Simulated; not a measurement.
**linear P chain: one bond drawn out**

How fast does the current decay across a gap in a linear P chain?

Main program and level: unnamed code; DFT PBE, plane waves, PAW; relaxation of a chain's period, in the first sound run; inputs show where later runs differ.

### 1. The structure

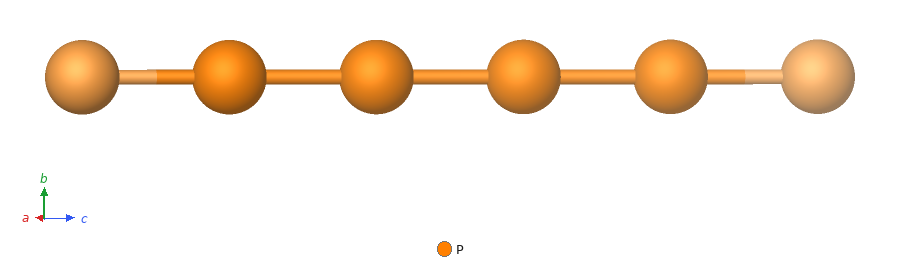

The starting structure, seen from the side, with the c axis across the page (phosphorus orange). 1×1×3 cells are drawn. Some periodic images of atoms are drawn too.

The cell holds 1 atom: 1 P. Its edges and angles: a = 7.500 Å, b = 7.500 Å, c = 1.990 Å, α = 90.0°, β = 90.0°, γ = 90.0°. Vacuum lies along a and b. The structure's axis is c.

Structure file:

```cif
data_structure
_symmetry_space_group_name_H-M 'P 1'
_symmetry_Int_Tables_number 1
_cell_length_a 7.5000
_cell_length_b 7.5000
_cell_length_c 1.9902
_cell_angle_alpha 90.000
_cell_angle_beta 90.000
_cell_angle_gamma 90.000
_cell_volume 111.95
loop_
_atom_site_label
_atom_site_type_symbol
_atom_site_fract_x
_atom_site_fract_y
_atom_site_fract_z
_atom_site_occupancy
P1 P 0.50000 0.50000 0.00000 1
```

### 2. Relaxing the period

Band widths follow the bond lengths, so the chain is relaxed first. The atoms and the third cell vector are free; the box across stays fixed as vacuum. Moments are seeded so that a magnetic state can form if it lies lower. A Fermi-Dirac smearing is set since the result may be a metal. The pressure printed is a third of the stress's trace over the whole box, vacuum included; only the stress along the axis is relaxed.

File input.yaml:

```yaml
crystal:
  lattice:
    - [7.5, 0.0, 0.0]
    - [0.0, 7.5, 0.0]
    - [0.0, 0.0, 1.9902]
  atoms:
    - { symbol: P, position: [0.5, 0.5, 0.0], spin: 0.3 }
magnetization:
  spin_polarized: true
kpoints:
  mp_grid: { grid: [1, 1, 41] }
scf:
  occupations: { method: fermi_dirac, width: 0.05 }
hamiltonian:
  xc: pbe
relax:
  cell: { fix: [a, b, alpha, beta, gamma] }
  max_steps: 60
```

Command:

```console
$ dft run input.yaml --threads 4 --pin off --max-ram 8192MiB --backend cpu --events-out ev --progress --plain --runs-dir out
```

Numbers of over 12 decimals in the logs are rounded to 6 here.

The log of the run:

```text
Engine: dft, x86_64-unknown-linux-gnu
Pseudopotentials: kind: paw
Pseudopotential: P, paw, valence charge 5, recommended cutoff 420 eV (normal), P.paw
Functional definition: PBE
  parameter kappa = 0.804
  parameter beta = 0.066725
  exchange = pbe_x(kappa = kappa, mu = beta*pi^2/3)
  correlation = pbe_c(beta = beta)
Crystal: 1 atoms, lattice volume = 111.949 Å³
Basis set: ecut = 420 eV, 2199 PW (Γ), exchange–correlation on 108×108×30 points (8 copies of the dense FFT grid, shifted against one another)
Bands: 7, of which v1, the nominal top of the filled ones, is band 3 counted from 1 (2 counted from 0)
Symmetry: 16 space group operations
Space group: P4/mmm (ITA 123), of the structure as read, at distance tolerance 4.8e-5 Å
Magnetic group: BNS 123.339 (UNI 999), of the structure as read, at distance tolerance 4.8e-5 Å
k-points: 21 of 41
Non-local potential: P, projectors of the file, l = 0: 2, l = 1: 2, l = 2: 2
PAW form: soft (Blöchl's): semilocal exchange-correlation on the pseudo side does not see the compensation charge
PAW one-centre angular grid: P, 110 points (default); XC on 64 Gauss nodes
Initial density: superposition of atomic densities (neutral atoms: chi_scale 0, normalization atom)
Starting moments: Σ|m| = 0.3 μB on 1 of 1 site
Initial wavefunctions: pseudopotential atomic-orbital guess
Functional: x = pbe(κ = 0.804, μ = 0.219515), c = pbe(β = 0.066725)
SCF iter   1: F=—  HF=-754.494846 eV  |F-HF|=—  |Δ(HF+E_count)|=         —  Δρ=8.16e-3 (↑5.52e-3 ↓8.16e-3)  dr2=2.60e-1  dr2_m=9.56e-3  M=0.063 μB ∫|m|=0.065 μB  β_m=0.30  ethr=3.10e-3  ⟨swp⟩=6.6  Hψ=3159  notcnv=0
preconditioner: auto → none  [insulator: Δε(μ)=0.221 eV  Ē_g=10.056 eV  σ=0.050 eV  W_gap=0.75  n_scr=8 (ndim 8)  ℏωp=6.9 eV  f_vac=0.594  D(μ)=0.56/eV (n_scr^D=4)  ε∞_Penn≈1.5]
SCF iter   2: F=—  HF=-754.418338 eV  |F-HF|=—  |Δ(HF+E_count)|=   7.65e-2  Δρ=4.97e-3 (↑3.41e-3 ↓4.97e-3)  dr2=7.86e-2  dr2_m=4.58e-3  M=0.066 μB ∫|m|=0.067 μB  β_m=0.30  ethr=3.10e-3  ⟨swp⟩=1.6  Hψ=679  notcnv=0  defer=1
SCF iter   3: F=—  HF=-754.391396 eV  |F-HF|=—  |Δ(HF+E_count)|=   2.69e-2  Δρ=2.12e-3 (↑2.12e-3 ↓1.51e-3)  dr2=3.75e-3  dr2_m=2.57e-3  M=0.065 μB ∫|m|=0.066 μB  β_m=0.30  ethr=1.57e-3  ⟨swp⟩=2.8  Hψ=596  notcnv=0  defer=4
SCF iter   4: F=—  HF=-754.393382 eV  |F-HF|=—  |Δ(HF+E_count)|=   1.99e-3  Δρ=1.67e-3 (↑9.22e-4 ↓1.67e-3)  dr2=3.86e-3  dr2_m=1.38e-3  M=0.059 μB ∫|m|=0.059 μB  β_m=0.30  ethr=7.50e-5  ⟨swp⟩=2.6  Hψ=621  notcnv=0  defer=11
SCF iter   5: F=—  HF=-754.392675 eV  |F-HF|=—  |Δ(HF+E_count)|=   7.07e-4  Δρ=9.22e-4 (↑9.22e-4 ↓9.10e-4)  dr2=1.41e-5  dr2_m=8.56e-4  M=0.053 μB ∫|m|=0.053 μB  β_m=0.30  ethr=7.50e-5  ⟨swp⟩=2.4  Hψ=530  notcnv=0  defer=11
SCF iter   6: F=—  HF=-754.393232 eV  |F-HF|=—  |Δ(HF+E_count)|=   5.57e-4  Δρ=7.37e-4 (↑7.19e-4 ↓7.37e-4)  dr2=2.72e-6  dr2_m=5.43e-4  M=0.047 μB ∫|m|=0.047 μB  β_m=0.30  ethr=2.82e-7  ⟨swp⟩=2.6  Hψ=435  notcnv=0  defer=10
SCF iter   7: F=—  HF=-754.393590 eV  |F-HF|=—  |Δ(HF+E_count)|=   3.58e-4  Δρ=5.93e-4 (↑5.93e-4 ↓5.91e-4)  dr2=3.52e-8  dr2_m=3.59e-4  M=0.042 μB ∫|m|=0.042 μB  β_m=0.30  ethr=5.44e-8  ⟨swp⟩=2.3  Hψ=411  notcnv=0  defer=10
Mixer restart at iter 7: flushing history
spin-set hold released at iteration 7 (site moments contracting): the magnetisation degrees of freedom join the quasi-Newton model from the next iteration; the mixer history was flushed
SCF iter   8: F=—  HF=-754.393829 eV  |F-HF|=—  |Δ(HF+E_count)|=   2.39e-4  Δρ=4.89e-4 (↑4.89e-4 ↓4.88e-4)  dr2=1.29e-8  dr2_m=2.45e-4  M=0.037 μB ∫|m|=0.037 μB  β_m=0.46  ethr=7.04e-10  ⟨swp⟩=3.8  Hψ=548  notcnv=0  defer=10
SCF iter   9: F=—  HF=-754.394325 eV  |F-HF|=—  |Δ(HF+E_count)|=   4.96e-4  Δρ=1.87e-4 (↑1.87e-4 ↓1.87e-4)  dr2=4.11e-10  dr2_m=3.59e-5  M=0.017 μB ∫|m|=0.017 μB  β_m=0.82  ethr=2.58e-10  ⟨swp⟩=4.4  Hψ=620  notcnv=0  defer=10
SCF iter  10: F=—  HF=-754.394429 eV  |F-HF|=—  |Δ(HF+E_count)|=   1.04e-4  Δρ=3.05e-5 (↑3.04e-5 ↓3.05e-5)  dr2=1.17e-11  dr2_m=9.51e-7  M=0.003 μB ∫|m|=0.003 μB  β_m=0.91  ethr=8.21e-12  ⟨swp⟩=5.7  Hψ=750  notcnv=0  defer=10
SCF iter  11: F=—  HF=-754.394432 eV  |F-HF|=—  |Δ(HF+E_count)|=   2.80e-6  Δρ=1.11e-5 (↑1.11e-5 ↓1.11e-5)  dr2=9.82e-12  dr2_m=1.27e-7  M=-0.001 μB ∫|m|=0.001 μB  β_m=0.95  ethr=1.00e-12  ⟨swp⟩=5.7  Hψ=903  notcnv=0
SCF iter  12: F=—  HF=-754.394432 eV  |F-HF|=—  |Δ(HF+E_count)|=   3.45e-7  Δρ=2.21e-6 (↑2.21e-6 ↓2.19e-6)  dr2=1.48e-12  dr2_m=4.97e-9  M=-0.000 μB ∫|m|=0.000 μB  β_m=0.98  ethr=1.00e-12  ⟨swp⟩=4.3  Hψ=764  notcnv=0
SCF iter  13: F=—  HF=-754.394432 eV  |F-HF|=—  |Δ(HF+E_count)|=   1.40e-8  Δρ=2.21e-7 (↑2.12e-7 ↓2.21e-7)  dr2=5.26e-13  dr2_m=4.80e-11  M=-0.000 μB ∫|m|=0.000 μB  β_m=0.99  ethr=1.00e-12  ⟨swp⟩=3.4  Hψ=671  notcnv=0
SCF iter  14: F=-754.394432 eV  HF=-754.394432 eV  |F-HF|=3.41e-13  |Δ(HF+E_count)|=  1.36e-10  Δρ=1.36e-8 (↑1.36e-8 ↓6.36e-9)  dr2=4.13e-13  dr2_m=6.79e-14  M=-0.000 μB ∫|m|=0.000 μB  ethr=1.00e-12  ⟨swp⟩=2.5  Hψ=556  notcnv=0
WARN: the starting moments were not kept: the SCF closed with an absolute magnetisation of 7.8e-7 μB, where they sum to 0.3 μB in size (1 site). That is at most 0.1 of that sum. Measured as dr2_m measures the in/out step, that magnetisation stands 1.5e-13 eV from none, at or under the dr2_threshold of 1.0e-7 eV: it is no larger than a step whose dr2_m would equal this threshold. The system may hold no moment; this SC [...]
SCF 1 converged in 14 iterations: F = -754.394432 eV  dr2 = 4.13e-13
  greatest PAW one-centre occupation: 0.819 electrons in one spin orbital (limit 2), on the P atom at site 0 (counted from 0), in its partial waves of l = 0
relax step   1: F+E_penalty+E_count = -754.39443205 eV  Δ(F+E_penalty+E_count) = +0.000e0 eV  max|allowed force component| = 0.000e0 eV/Å  Δτ_max = 0.0000 Å  P = +2.095 GPa  Ω = 111.949 Å³  fix = [a, b, alpha, beta, gamma]  reactions: a +0.084, b +0.084 GPa  (14 SCF iters, dr2 threshold 1.00e-7 eV, accepted)
Crystal: 1 atoms, lattice volume = 116.414 Å³
Basis set: ecut = 420 eV, 2279 PW (Γ), exchange–correlation on 108×108×30 points (8 copies of the dense FFT grid, shifted against one another)
Initial density: handed on by an earlier stage of this run
Starting moments: Σ|m| = 0.3 μB on 1 of 1 site; this step starts from the density that it was given
Initial wavefunctions: those handed on with the density
iter 1 solved again at ethr=2.12e-4 eV; its pass at ethr=3.10e-3 eV (dr2=1.06e-2 eV) is discarded
[...]
SCF iter   2: F=—  HF=-754.516775 eV  |F-HF|=—  |Δ(HF+E_count)|=   9.20e-4  Δρ=3.66e-4 (↑2.98e-4 ↓3.66e-4)  dr2=7.57e-4  dr2_m=2.55e-6  M=-0.001 μB ∫|m|=0.001 μB  β_m=0.47  ethr=5.10e-5  ⟨swp⟩=2.0  Hψ=367  notcnv=0
SCF iter   3: F=—  HF=-754.516450 eV  |F-HF|=—  |Δ(HF+E_count)|=   3.24e-4  Δρ=4.46e-5 (↑3.47e-5 ↓4.46e-5)  dr2=4.34e-6  dr2_m=3.59e-7  M=-0.000 μB ∫|m|=0.000 μB  β_m=0.62  ethr=1.51e-5  ⟨swp⟩=2.2  Hψ=394  notcnv=0
SCF iter   4: F=—  HF=-754.516450 eV  |F-HF|=—  |Δ(HF+E_count)|=   1.34e-7  Δρ=1.16e-5 (↑6.73e-6 ↓1.16e-5)  dr2=2.53e-7  dr2_m=3.42e-8  M=-0.000 μB ∫|m|=0.000 μB  β_m=0.69  ethr=8.69e-8  ⟨swp⟩=2.9  Hψ=447  notcnv=0
iter 5 did not close the SCF: its close was put off for a magnetic moment that had not settled (scf_convergence_deferred on its scf_iter line)
SCF iter   5: F=-754.516450 eV  HF=-754.516450 eV  |F-HF|=4.82e-9  |Δ(HF+E_count)|=   2.05e-8  Δρ=1.96e-6 (↑1.96e-6 ↓1.40e-6)  dr2=3.24e-9  dr2_m=2.36e-9  M=-0.000 μB ∫|m|=0.000 μB  β_m=0.83  ethr=2.00e-9  ⟨swp⟩=5.0  Hψ=817  notcnv=0
iter 6 did not close the SCF: its close was put off for a magnetic moment that had not settled (scf_convergence_deferred on its scf_iter line)
SCF iter   6: F=-754.516450 eV  HF=-754.516450 eV  |F-HF|=3.47e-11  |Δ(HF+E_count)|=   6.23e-9  Δρ=1.93e-7 (↑1.83e-7 ↓1.93e-7)  dr2=4.79e-11  dr2_m=3.11e-11  M=-0.000 μB ∫|m|=0.000 μB  β_m=0.91  ethr=6.47e-11  ⟨swp⟩=1.5  Hψ=862  notcnv=0
SCF iter   7: F=-754.516450 eV  HF=-754.516450 eV  |F-HF|=9.09e-13  |Δ(HF+E_count)|=  6.03e-11  Δρ=2.22e-8 (↑2.22e-8 ↓2.10e-8)  dr2=3.33e-13  dr2_m=4.61e-13  M=-0.000 μB ∫|m|=0.000 μB  ethr=1.00e-12  ⟨swp⟩=1.0  Hψ=816  notcnv=0
the starting moments were not kept: the SCF closed with an absolute magnetisation of 5.8e-7 μB, where they sum to 0.3 μB in size (1 site). That is at most 0.1 of that sum. Measured as dr2_m measures the in/out step, that magnetisation stands 5.6e-14 eV from none, at or under the dr2_threshold of 1.0e-7 eV: it is no larger than a step whose dr2_m would equal this threshold.
SCF 3 converged in 7 iterations: F = -754.516450 eV  dr2 = 3.33e-13
  greatest PAW one-centre occupation: 0.822 electrons in one spin orbital (limit 2), on the P atom at site 0 (counted from 0), in its partial waves of l = 0
relax step   3: F+E_penalty+E_count = -754.51645023 eV  Δ(F+E_penalty+E_count) = -9.159e-3 eV  max|allowed force component| = 0.000e0 eV/Å  Δτ_max = 0.0000 Å  P = +0.014 GPa  Ω = 118.246 Å³  energy of the carried Pulay correction = -1.537e-4 eV  fix = [a, b, alpha, beta, gamma]  reactions: a +0.086, b +0.086 GPa  (7 SCF iters, dr2 threshold 1.00e-7 eV, accepted)
[...]
relax step   4: F+E_penalty+E_count = -754.51650575 eV  Δ(F+E_penalty+E_count) = -5.552e-5 eV  max|allowed force component| = 0.000e0 eV/Å  Δτ_max = 0.0000 Å  P = +0.054 GPa  Ω = 118.123 Å³  energy of the carried Pulay correction = -1.508e-4 eV  fix = [a, b, alpha, beta, gamma]  reactions: a +0.086, b +0.086 GPa  (6 SCF iters, dr2 threshold 4.11e-8 eV, accepted)
Initial wavefunctions: pseudopotential atomic-orbital guess (no wavefunctions were taken with the density)
iter 1 solved again at ethr=8.70e-7 eV; its pass at ethr=3.10e-3 eV (dr2=4.35e-5 eV) is discarded
SCF iter   1: F=—  HF=-754.516921 eV  |F-HF|=—  |Δ(HF+E_count)|=         —  Δρ=2.15e-5 (↑2.15e-5 ↓2.15e-5)  dr2=2.06e-7  dr2_m=4.57e-14  M=0.000 μB ∫|m|=0.000 μB  β_m=0.30  ethr=8.70e-7  ⟨swp⟩=3.4  Hψ=4020  notcnv=0
preconditioner: auto → none  [insulator: Δε(μ)=0.436 eV  Ē_g=10.241 eV  σ=0.050 eV  W_gap=0.87  n_scr=8 (ndim 8)  ℏωp=7.1 eV  f_vac=0.627  D(μ)=0.44/eV (n_scr^D=0)  ε∞_Penn≈1.5]
SCF iter   2: F=—  HF=-754.516921 eV  |F-HF|=—  |Δ(HF+E_count)|=   6.58e-7  Δρ=1.51e-5 (↑1.51e-5 ↓1.51e-5)  dr2=1.02e-7  dr2_m=3.15e-14  M=0.000 μB ∫|m|=0.000 μB  β_m=0.65  ethr=4.12e-9  ⟨swp⟩=2.3  Hψ=412  notcnv=0
SCF iter   3: F=—  HF=-754.516922 eV  |F-HF|=—  |Δ(HF+E_count)|=   8.22e-7  Δρ=6.57e-7 (↑6.54e-7 ↓6.57e-7)  dr2=1.26e-9  dr2_m=2.19e-14  M=0.000 μB ∫|m|=0.000 μB  β_m=0.56  ethr=2.03e-9  ⟨swp⟩=2.0  Hψ=400  notcnv=0
SCF iter   4: F=—  HF=-754.516922 eV  |F-HF|=—  |Δ(HF+E_count)|=   1.25e-9  Δρ=3.04e-7 (↑3.02e-7 ↓3.04e-7)  dr2=2.93e-10  dr2_m=1.12e-14  M=0.000 μB ∫|m|=0.000 μB  β_m=0.78  ethr=2.52e-11  ⟨swp⟩=1.8  Hψ=327  notcnv=0
SCF iter   5: F=-754.516922 eV  HF=-754.516922 eV  |F-HF|=1.25e-12  |Δ(HF+E_count)|=   2.26e-7  Δρ=5.26e-8 (↑5.26e-8 ↓5.26e-8)  dr2=9.88e-12  dr2_m=1.49e-16  M=0.000 μB ∫|m|=0.000 μB  ethr=1.00e-12  ⟨swp⟩=5.3  Hψ=1260  notcnv=0
the starting moments were not kept: the SCF closed with an absolute magnetisation of 5.6e-9 μB, where they sum to 0.3 μB in size (1 site). That is at most 0.1 of that sum. Measured as dr2_m measures the in/out step, that magnetisation stands 7.3e-18 eV from none, at or under the dr2_threshold of 1.0e-11 eV: it is no larger than a step whose dr2_m would equal this threshold.
SCF 5 converged in 5 iterations: F = -754.516922 eV  dr2 = 9.88e-12
relax step   5: F+E_penalty+E_count = -754.51692244 eV  Δ(F+E_penalty+E_count) = -4.167e-4 eV  max|allowed force component| = 0.000e0 eV/Å  Δτ_max = 0.0000 Å  P = +0.062 GPa  Ω = 118.123 Å³  fix = [a, b, alpha, beta, gamma]  reactions: a +0.089, b +0.089 GPa  stress off target by 8.12e-3 GPa on what of the cell is left free  SCF on the basis re-selected at this cell (its energy is not comparable with the rows above)  (5 SCF iters)
basis re-selected at this cell: Δ(F+E_penalty+E_count) = -4.167e-4 eV, ΔP = +0.007 GPa vs the last step (what re-selecting the basis moved, of the pressure what is left beyond the Pulay correction that the steps carried, after the strain that the cell walked since its last selection, with what the two solves' SCF thresholds leave and, on support functions, any second-order correction that the steps lacked; it is no measure of the basis error at this ecutwfc). This SCF's stress stands 8.12e-3 GPa from its target on what of the cell is left free (relax.cell.stress_tol is 5.00e-2 GPa) and its largest allowed force component is 0.00e0 eV/Å (relax.f_tol is 1.00e-2 eV/Å): [rest of the remark cut]
SCF converged after 5 iterations
Magnetization: 0.0000 μB (2.5000 up, 2.5000 down)
Absolute magnetization: 0.0000 μB (∫|ρ↑−ρ↓|, with the PAW one-centre terms)
Spin contamination: 0.0000 ħ² per cell (⟨S²⟩ above its minimum at these occupations)
Per-site moments (μB) at R_I (Å): [(1.4767330687603133e-9, 0.866234)]
Free energy (F): -754.516922 eV
Harris-Foulkes:  -754.516922 eV  (|F-HF|=1.25e-12)
Internal energy: -754.513098 eV  (E = F + TS)
E sigma→0 (E₀):  -754.515010 eV
Entropy (-TS):   -0.003825 eV (-3.825 meV/atom)
Fermi energy:    -3.545938 eV
--- Per-component energies (eV) ---
  E_band       = -43.694657
  E_kinetic    = 67.888794
  E_local      = -322.529691  (includes V_loc(G=0)·N_el)
  E_nonlocal   = 34.152648
  E_hartree    = 121.280364
  E_xc         = -59.645207
  E_vxc        = -58.217623  (∫ρ·V_xc dr)
  E_paw        = -569.349331  (= ΣΔE_a)
  E_vpaw       = -7.549510  (= ΣTr[D̂ρ^β])
  E_aug_tail   = 0.000003  (compensation charges beyond the density's cutoff)
  E_ewald      = -26.310677
  E_smearing   = -0.003825  (= −TS)
  E_closure    = 0.000000  (closes the sum)
  Σ components = -754.516922   (vs F -754.516922, Δ=0.00e0)
--- Forces (eV/Å), atoms counted from 1 ---
  atom   1  P      0.00000000     0.00000000     0.00000000
  max |Σ_I F_I| component: 7.89e-31 eV/Å
--- Stress (GPa, compression-positive) ---
        0.088574       0.000000       0.000000
        0.000000       0.088574       0.000000
        0.000000       0.000000       0.008116
  P = ⅓ Tr σ = 0.0618 GPa (0.618 kbar)
--- Relaxed structure (4 steps of the walk, 4 accepted, 1 SCFs on fresh bases) ---
  F+E_penalty+E_count = -754.51692244 eV   max|allowed force component| = 0.000e0 eV/Å   (the final SCF, on the basis selected at the relaxed cell)
  cell:  # Å, volume = 118.1228 Å³
    - [7.5, 0.0, 0.0]
    - [0.0, 7.5, 0.0]
    - [0.0, 0.0, 2.099960]
  atoms:
    - { symbol: P, position: [0.5, 0.5, 0.0] }
```

It took 2 s on 4 threads of Intel Xeon Gold 6455B (Sapphire Rapids), shared host; peak memory 0.41 GiB; 6.5 s of CPU time.

Relaxation path:

```tsv
step	energy less that of the first step (eV)	largest force component (eV/Å)	pressure (GPa)	volume (Å³)
1	0.0000	0.0000	2.10	111.95
2	-0.1129	0.0000	0.65	116.41
3	-0.1220	0.0000	0.01	118.25
4	-0.1221	0.0000	0.05	118.12
5*	-0.1225	0.0000	0.06	118.12
```

Relaxation steps marked * repeat the geometry before them on a plane-wave basis chosen anew for their cell, so energy and pressure can jump there.

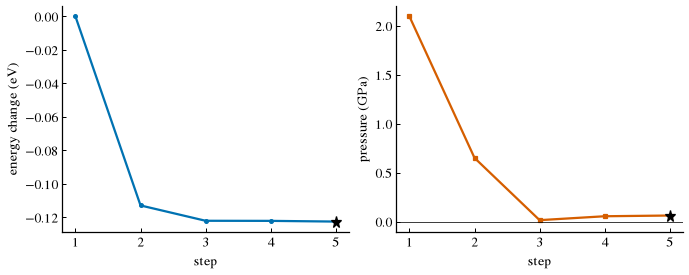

Energy and pressure along the relaxation. Stars mark steps on a basis chosen anew.

```tsv
cell as run	before	after	change
c (Å)	1.990	2.100	+5.5 %
```

Final coordinates:

```
P
1.0
     7.50000    0.00000    0.00000
     0.00000    7.50000    0.00000
     0.00000    0.00000    2.09996
P
1
Direct
  0.50000 0.50000 0.00000
```

This step gave:

```yaml
energy_at_zero_smearing: -754.5150 eV
cell_length_along_the_wire: 2.100 Å
```

The cell's length comes to 2.100 Å with no moment.

### 3. The wire at its relaxed period

This step: DFT PBE, plane waves, PAW; channels and complex bands of a perfect chain.

At the relaxed period the Bloch states of the perfect chain are found at each energy: those that move forward count the open channels, and those that decay describe how a disturbance dies away inside the wire itself. An energy step of 0.035 eV is under the 0.039 eV that the program asks for its thermal average at 300 K.

File input.yaml:

```yaml
crystal:
  lattice:
    - [7.5, 0.0, 0.0]
    - [0.0, 7.5, 0.0]
    - [0.0, 0.0, 2.0999602204]
  atoms:
    - { symbol: P, position: [0.5, 0.5, 0.0] }
kpoints:
  mp_grid: { grid: [1, 1, 39] }
scf:
  occupations: { method: fermi_dirac, width: 0.05 }
hamiltonian:
  xc: pbe
output:
  transmission:
    e_range: [-2, 2]
    de: 0.035
    kmesh: [1, 1]
    reduced_basis: true
    leads: [[0, 0]]
```

The log of the run:

```text
[...]
Crystal: 1 atoms, lattice volume = 118.123 Å³
Basis set: ecut = 420 eV, 2335 PW (Γ)
Bands: 7, of which v1, the nominal top of the filled ones, is band 3 counted from 1 (2 counted from 0)
Symmetry: 16 space group operations
[...]
k-points: 20 of 39
[...]
SCF iter   1: F=—  HF=-754.508641 eV  |F-HF|=—  |Δ(HF+E_count)|=         —  Δρ=1.72e-3  dr2=3.59e-3  ethr=1.77e-3  ⟨swp⟩=6.5  Hψ=1444  notcnv=0
[...]
SCF iter   6: F=-754.515926 eV  HF=-754.515926 eV  |F-HF|=1.68e-11  |Δ(HF+E_count)|=   3.30e-9  Δρ=1.18e-7  dr2=1.97e-11  ethr=7.28e-11  ⟨swp⟩=3.0  Hψ=659  notcnv=0
SCF 1 converged in 6 iterations: F = -754.515926 eV  dr2 = 1.97e-11
[...]
transmission: 3 of 18 steps passed
transmission: 6 of 18 steps passed
[...]
transmission: 18 of 18 steps passed
SCF converged after 6 iterations
Free energy (F): -754.515926 eV
[...]
Internal energy: -754.511865 eV  (E = F + TS)
E sigma→0 (E₀):  -754.513895 eV
Entropy (-TS):   -0.004062 eV (-4.062 meV/atom)
Fermi energy:    -3.447735 eV
[...]
--- Band table (eV; the first three rows and the last of 20) ---
[...]
--- Transmission ---
  basis      : 497 plane waves across, 3 finite elements along
  points     : 1, standing for a mesh of 1 x 1
  filling    : by the input's occupations and mesh, since the crystals that have channels conduct as metals do. If one of these is a semiconductor, that mesh has misplaced its level
  energies   : 115 from -2.000000 to 1.990000 eV about the Fermi level, 0.035000 eV apart; the leads are filled to 0.000000 eV, and channels, transmission and decay are at -0.005000 eV
  crystal 0  : P1, at the sites [0, 0], period 2.1000 Å: whole cells are its period
    offset         : up to 0.0000 Å between an atom of the period and one for which it stands
    filled         : 31.3 meV over the level at which it is neutral
    channels       : 3.000000e0 a spin
    conductance    : 4.1323e14 S/m² at 300 K; may be off by some 0.0 % by where its bands' edges are placed, 0.0 % from the distance to neutral
```

Run time: 3 s. Hardware: 4 threads; peak memory 0.45 GiB; 8.9 s of CPU time.

Reading the cycles: dr2 is the Hartree energy of the density residual (eV), the measure of convergence; HF is the Harris–Foulkes estimate of the energy, which meets the free energy F at convergence.

Numbers from this step:

* energy at zero smearing: -754.5139 eV
* channels at the energy nearest the Fermi level, one spin: 3
* conductance of the lead as this run defines it: 3.000 G₀
* band gap: 0 eV

The open channels of the lead, one spin stays at 3 for energy from -2 to 1.99 eV.

The slowest values at each energy, most degenerate partners merged, listed up to 1.5 1/Å. Im kz of the slowest decaying states against energy, zero at the Fermi level:

```tsv
energy (eV)	decay 1 (Å⁻¹)	decay 2 (Å⁻¹)	decay 3 (Å⁻¹)	decay 4 (Å⁻¹)
-2.000	1.24	1.40	1.49	-
-1.510	1.19	1.36	1.45	-
-0.985	1.13	1.30	1.40	1.47
-0.495	1.07	1.25	1.35	1.42
-0.005	1.01	1.20	1.31	1.38
0.485	0.942	1.15	1.26	1.33
1.010	0.865	1.08	1.20	1.28
1.500	0.786	1.02	1.14	1.22
```

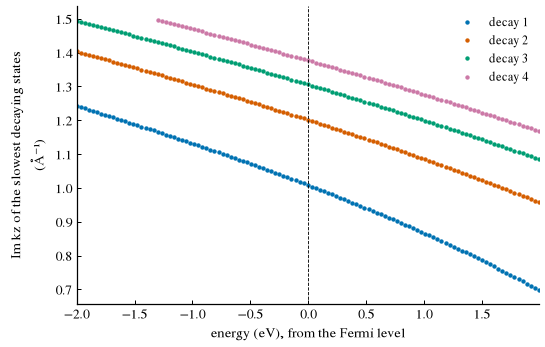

Im kz of the slowest decaying states, plotted against energy.

By hand: the program gives 4.1323 × 10^14 S/m² over the cell's cross-section of 56.25 Å² = 5.625 × 10^-19 m², so one cell conducts 2.324 × 10^-4 S. Divided by G0 = 2e²/h = 7.748 × 10^-5 S this is 3.00 G0, a resistance of 4.30 kΩ.

At the computed energy nearest the Fermi level there are 3 channels a spin, and the thermal average gives 3.00 G₀.

(Part 1 of 4 ends here.)

[Logs are printed without paths, hosts, clocks, repeated set-up lines and the standing remarks that a program may print on its own settings, such as how far it seeks lower states.]

[Hosts, paths, dates, database ids (printed as entryN), source tags and the programs' standing remarks are cut or masked in the printed files.]
